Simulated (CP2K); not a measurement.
# CH3ClF2Si (SMILES C[Si](F)(F)Cl): B3LYP/6-31G(d) (spherical functions)

What is the energy change on altering one bond length of CH3ClF2Si at B3LYP/6-31G* (spherical functions)? 

The results are computed with CP2K 2026.2.

2 further runs of the same task are left out: 2 that didn't finish.

## (1) The structure to begin with

CH3ClF2Si: 8 atoms, total charge 0, spin state singlet. As SMILES, `C[Si](F)(F)Cl`. The shape is that of a PBE0-D4/def2-TZVP optimisation.

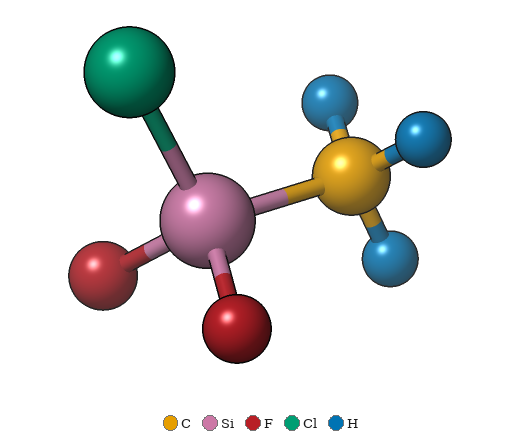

Viewed from a chosen angle; carbon amber, silicon pink, fluorine red, chlorine teal, hydrogen blue.

## (2) The energy at B3LYP/6-31G(d) (spherical functions)

Input file molecule.xyz:

```xyz
8

C     -0.808500    -0.299000     0.512200
Si     0.690600     0.151400    -0.439200
F      1.987000    -0.472300     0.219100
F      0.616200    -0.415600    -1.914200
Cl     0.963100     2.158500    -0.560900
H     -0.917100    -1.385400     0.549800
H     -0.740200     0.080400     1.533400
H     -1.698800     0.124800     0.044100
```

Input file job.inp:

```
&GLOBAL
   PROJECT_NAME job
   RUN_TYPE ENERGY
   PRINT_LEVEL MEDIUM
&END

&FORCE_EVAL
   METHOD Quickstep
   &DFT
      BASIS_SET_FILE_NAME ./6_31gs.basis
      POTENTIAL_FILE_NAME POTENTIAL
      &QS
         METHOD GAPW
         EPS_DEFAULT 1.0E-10
      &END
      &MGRID
         CUTOFF 280
         REL_CUTOFF 50
         NGRIDS 4
      &END
      &POISSON
         PERIODIC NONE
         POISSON_SOLVER MULTIPOLE
      &END
      &SCF
         SCF_GUESS ATOMIC
         EPS_SCF 1.0E-07
         MAX_SCF 80
         ADDED_MOS 5
         &DIAGONALIZATION
            ALGORITHM STANDARD
         &END
         &MIXING
            METHOD DIRECT_P_MIXING
            ALPHA 0.4
         &END
      &END
      &XC
         &XC_FUNCTIONAL
            &HYB_GGA_XC_B3LYP
            &END
         &END
         &HF
            FRACTION 0.2
            &SCREENING
               EPS_SCHWARZ 1.0E-10
            &END
            &MEMORY
               MAX_MEMORY 1050
            &END
         &END
      &END
      &PRINT
         &MOMENTS
            PERIODIC F
            REFERENCE COM
            MAX_MOMENT 1
         &END
         &MO ON
            ENERGIES T
            OCCUPATION_NUMBERS T
            NDIGITS 6
            &EACH
               QS_SCF 0
            &END
            ADD_LAST NUMERIC
         &END
         &LOWDIN ON
         &END
         &HIRSHFELD OFF
         &END
      &END
   &END
   &SUBSYS
      &CELL
         ABC 10.7 10.5 10.4
         PERIODIC NONE
      &END
      &TOPOLOGY
         COORD_FILE_NAME molecule.xyz
         COORD_FILE_FORMAT XYZ
         &CENTER_COORDINATES
         &END
      &END
      &KIND C
         BASIS_SET 6-31Gs
         POTENTIAL ALL
         LEBEDEV_GRID 194
         RADIAL_GRID 100
      &END
      &KIND Si
         BASIS_SET 6-31Gs
         POTENTIAL ALL
         LEBEDEV_GRID 194
         RADIAL_GRID 100
      &END
      &KIND F
         BASIS_SET 6-31Gs
         POTENTIAL ALL
         LEBEDEV_GRID 194
         RADIAL_GRID 100
      &END
      &KIND Cl
         BASIS_SET 6-31Gs
         POTENTIAL ALL
         LEBEDEV_GRID 194
         RADIAL_GRID 100
      &END
      &KIND H
         BASIS_SET 6-31Gs
         POTENTIAL ALL
         LEBEDEV_GRID 194
         RADIAL_GRID 100
      &END
   &END
&END
```

The run is started by

```sh
$ OMP_NUM_THREADS=1 cp2k.psmp -i job.inp -o job.out
```

Standard output:

```text
CP2K| version string:                                       CP2K version 2026.2
[...]
 GLOBAL| Method name                                                        CP2K
[...]
 GLOBAL| Run type                                                         ENERGY
[...]
 DFT| Spin restricted Kohn-Sham (RKS) calculation                            RKS
 DFT| Multiplicity                                                             1
[...]
 DFT| Charge                                                                   0
[...]
 FUNCTIONAL| HYB_GGA_XC_B3LYP:
[...]
 QS| Method:                                                                GAPW
[...]
 QS| Density cutoff [a.u.]:                                                140.0
[...]
 QS| Relative density cutoff [a.u.]:                                        25.0
[...]
                             - Atoms:                                          8
[...]
                             - Spherical basis functions:                     84
[...]
 Number of electrons:                                                         58
[...]
     1 P_Mix/Diag. 0.40E+00    6.3     0.53950204      -990.0076241837 -9.90E+02
[...]
    13 DIIS/Diag.  0.15E-06    1.3     0.00000009      -989.4732992632 -1.36E-12
  *** SCF run converged in    13 steps ***
[...]
  Overlap energy of the core charge distribution:               0.00000263758968
  Self energy of the core charge distribution:               -566.97378150669260
  Core Hamiltonian energy:                                   -442.20615028125115
  Hartree energy:                                             132.97371201991032
  Exchange-correlation energy:                                -15.86956650566094
  Hartree-Fock Exchange energy:                               -14.90054004886022
[...]
                     Mulliken Population Analysis
 #  Atom  Element  Kind  Atomic population                           Net charge
       1     C        1          6.696541                             -0.696541
       2     Si       2         12.934764                              1.065236
       3     F        3          9.361910                             -0.361910
       4     F        3          9.361746                             -0.361746
       5     Cl       4         17.240204                             -0.240204
       6     H        5          0.800968                              0.199032
       7     H        5          0.802000                              0.198000
       8     H        5          0.801866                              0.198134
 # Total charge                             58.000000                 -0.000000
[...]
  Dipole moment [Debye]
    X= -0.1925875E+01 Y= -0.7338306E+00 Z=  0.1216670E+01  Total=      2.3932799
 ENERGY| Total FORCE_EVAL ( QS ) energy [hartree]           -989.473299263159106
[...]
```

It took 23 s on 1 thread of Arm Neoverse V2, shared host; peak memory 0.65 GiB.

## (3) The distorted shape, same level

Input file mol.inp:

```
&GLOBAL
    PROJECT mol
    RUN_TYPE ENERGY
    PRINT_LEVEL MEDIUM
&END GLOBAL

&FORCE_EVAL
    METHOD QS
    &DFT
        BASIS_SET_FILE_NAME ./6_31gs.basis
        POTENTIAL_FILE_NAME POTENTIAL
        &QS
            METHOD GAPW
            EPS_DEFAULT 1.0E-10
        &END QS
        &MGRID
            CUTOFF 280
            REL_CUTOFF 50
            NGRIDS 4
        &END MGRID
        &POISSON
            PERIODIC NONE
            POISSON_SOLVER MULTIPOLE
        &END POISSON
        &SCF
            SCF_GUESS ATOMIC
            EPS_SCF 1.0E-07
            MAX_SCF 80
            ADDED_MOS 10
            &DIAGONALIZATION
                ALGORITHM STANDARD
            &END DIAGONALIZATION
            &MIXING
                METHOD DIRECT_P_MIXING
                ALPHA 0.4
            &END MIXING
        &END SCF
        &XC
            &XC_FUNCTIONAL
                &HYB_GGA_XC_B3LYP
                &END HYB_GGA_XC_B3LYP
            &END XC_FUNCTIONAL
            &HF
                FRACTION 0.2
                &SCREENING
                    EPS_SCHWARZ 1.0E-10
                &END SCREENING
                &MEMORY
                    MAX_MEMORY 1050
                &END MEMORY
            &END HF
        &END XC
        &PRINT
            &MOMENTS
                PERIODIC F
                REFERENCE COM
                MAX_MOMENT 1
            &END MOMENTS
            &MO ON
                ENERGIES T
                OCCUPATION_NUMBERS T
                NDIGITS 6
                &EACH
                    QS_SCF 0
                &END EACH
                ADD_LAST NUMERIC
            &END MO
            &LOWDIN ON
            &END LOWDIN
            &HIRSHFELD OFF
            &END HIRSHFELD
        &END PRINT
    &END DFT
    &SUBSYS
        &CELL
            ABC 10.7 10.5 10.8
            PERIODIC NONE
        &END CELL
        &COORD
            C      4.397400     4.564450     5.949420
            Si     5.896500     5.014850     4.998021
            F      7.192900     4.391150     5.656321
            F      5.822100     4.447850     3.523021
            Cl     6.169000     7.021950     4.876320
            H      4.288800     3.478050     5.987021
            H      4.486190     5.057669     7.276980
            H      3.507100     4.988250     5.481321
        &END COORD
        &KIND C
            BASIS_SET 6-31Gs
            POTENTIAL ALL
            LEBEDEV_GRID 194
            RADIAL_GRID 100
        &END KIND
        &KIND Si
            BASIS_SET 6-31Gs
            POTENTIAL ALL
            LEBEDEV_GRID 194
            RADIAL_GRID 100
        &END KIND
        &KIND F
            BASIS_SET 6-31Gs
            POTENTIAL ALL
            LEBEDEV_GRID 194
            RADIAL_GRID 100
        &END KIND
        &KIND Cl
            BASIS_SET 6-31Gs
            POTENTIAL ALL
            LEBEDEV_GRID 194
            RADIAL_GRID 100
        &END KIND
        &KIND H
            BASIS_SET 6-31Gs
            POTENTIAL ALL
            LEBEDEV_GRID 194
            RADIAL_GRID 100
        &END KIND
    &END SUBSYS
&END FORCE_EVAL
```

The run is started by

```sh
$ OMP_NUM_THREADS=1 cp2k.psmp -i mol.inp > mol.out 2>&1
```

Standard output:

```text
CP2K| version string:                                       CP2K version 2026.2
[...]
 GLOBAL| Method name                                                        CP2K
[...]
 GLOBAL| Run type                                                         ENERGY
[...]
 DFT| Spin restricted Kohn-Sham (RKS) calculation                            RKS
 DFT| Multiplicity                                                             1
[...]
 DFT| Charge                                                                   0
[...]
 FUNCTIONAL| HYB_GGA_XC_B3LYP:
[...]
 QS| Method:                                                                GAPW
[...]
 QS| Density cutoff [a.u.]:                                                140.0
[...]
 QS| Relative density cutoff [a.u.]:                                        25.0
[...]
                             - Atoms:                                          8
[...]
                             - Spherical basis functions:                     84
[...]
 Number of electrons:                                                         58
[...]
     1 P_Mix/Diag. 0.40E+00    6.3     0.53023719      -989.8860532846 -9.90E+02
[...]
    14 DIIS/Diag.  0.24E-06    1.4     0.00000007      -989.4365812518 -1.14E-12
  *** SCF run converged in    14 steps ***
[...]
  Overlap energy of the core charge distribution:               0.00000179428706
  Self energy of the core charge distribution:               -566.97378150669260
  Core Hamiltonian energy:                                   -442.43204647455627
  Hartree energy:                                             133.17328492278122
  Exchange-correlation energy:                                -15.80115979759977
  Hartree-Fock Exchange energy:                               -14.88040382887664
[...]
                     Mulliken Population Analysis
 #  Atom  Element  Kind  Atomic population                           Net charge
       1     C        1          6.638280                             -0.638280
       2     Si       2         12.934086                              1.065914
       3     F        3          9.361580                             -0.361580
       4     F        3          9.359960                             -0.359960
       5     Cl       4         17.239616                             -0.239616
       6     H        5          0.797464                              0.202536
       7     H        5          0.870233                              0.129767
       8     H        5          0.798782                              0.201218
 # Total charge                             58.000000                  0.000000
[...]
  Dipole moment [Debye]
    X= -0.1944435E+01 Y= -0.7921078E+00 Z=  0.1066158E+01  Total=      2.3547732
 ENERGY| Total FORCE_EVAL ( QS ) energy [hartree]           -989.436581251843222
[...]
```

Run time: 25 s. Hardware: 1 thread of Arm Neoverse V2, shared host; peak memory 0.69 GiB.

## (4) Summary of results

At B3LYP/6-31G* (spherical functions):

| quantity | value |
| --- | --- |
| first shape: total energy | -989.47330 Eh |
| first shape: dipole moment | 2.39 D |
| first shape: HOMO energy | -9.21 eV |
| first shape: LUMO energy | 1.14 eV |
| first shape: HOMO–LUMO gap | 10.36 eV |
| distorted shape: total energy | -989.43658 Eh |
| distorted shape: dipole moment | 2.35 D |
| distorted shape: HOMO energy | -9.22 eV |
| distorted shape: LUMO energy | 0.15 eV |
| distorted shape: HOMO–LUMO gap | 9.38 eV |
| energy change with the C1–H7 bond stretched from 1.092 to 1.419 Å | 0.999 eV |

With the C1–H7 bond stretched from 1.092 to 1.419 Å the energy rises by 1.00 eV (96.4 kJ/mol). The first shape isn't relaxed at this level, so the change isn't measured from a minimum.
